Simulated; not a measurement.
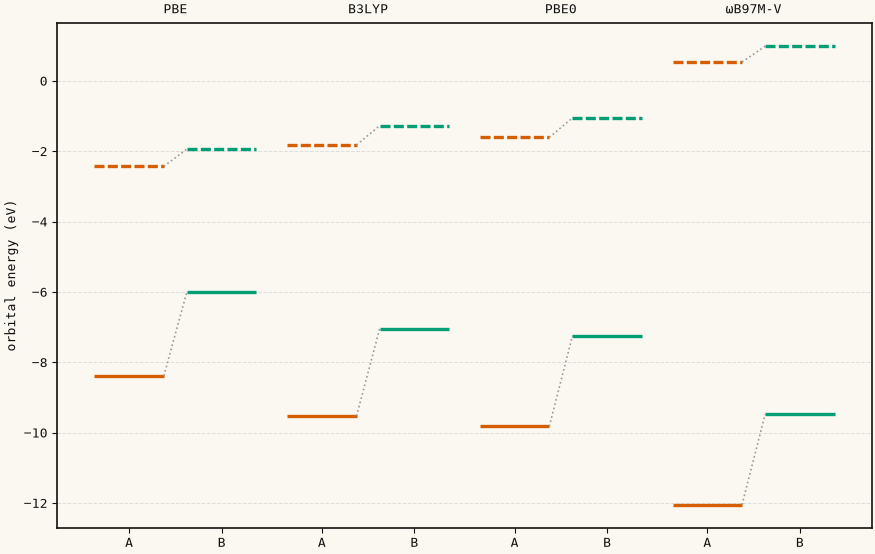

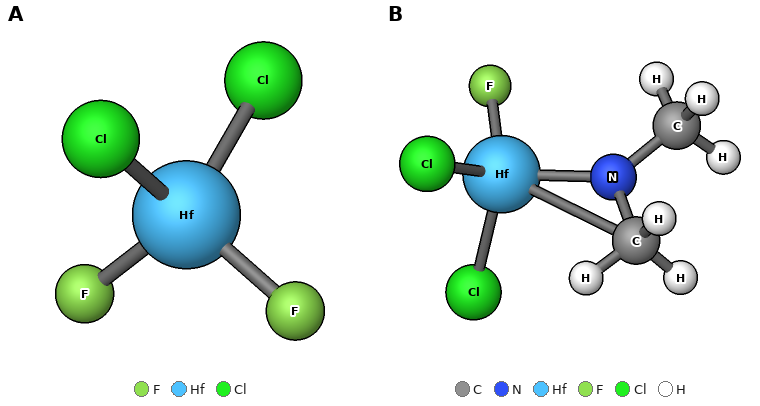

One change: A, HfCl₂F₂ (SMILES [F][Hf]([F])([Cl])[Cl]), becomes B, C₂H₆Cl₂FHfN (SMILES C[N](C)[Hf]([F])([Cl])[Cl]). F on Hf is replaced by C₂H₆N (bound through N). HOMO (solid) and LUMO (dashed) computed in def2-TZVPP at PBE0-D4/def2-TZVP geometries, both minima by their frequencies, gas phase. Empty levels above zero depend strongly on the basis.

Question: What does the change do to HOMO and LUMO?

Answer: PBE: the HOMO rises by 2.40 eV, the LUMO rises by 0.49 eV, and the separation goes from 5.95 to 4.05 eV. B3LYP: the HOMO rises by 2.49 eV, the LUMO rises by 0.55 eV, and the separation goes from 7.70 to 5.77 eV. PBE0: the HOMO rises by 2.57 eV, the LUMO rises by 0.55 eV, and the separation goes from 8.21 to 6.20 eV. ωB97M-V: the HOMO rises by 2.57 eV, the LUMO rises by 0.45 eV, and the separation goes from 12.58 to 10.46 eV.

Question: Do the functionals agree on the effect?

Answer: They agree on the direction for both levels; the HOMO shift lies between 2.40 and 2.57 eV and the LUMO shift between 0.45 and 0.55 eV, while the separations themselves differ by up to 6.6 eV between functionals.

Caveats: core potentials past krypton; spin-orbit coupling is left out, and with Hf it can shift these values; one conformer of each flexible molecule.
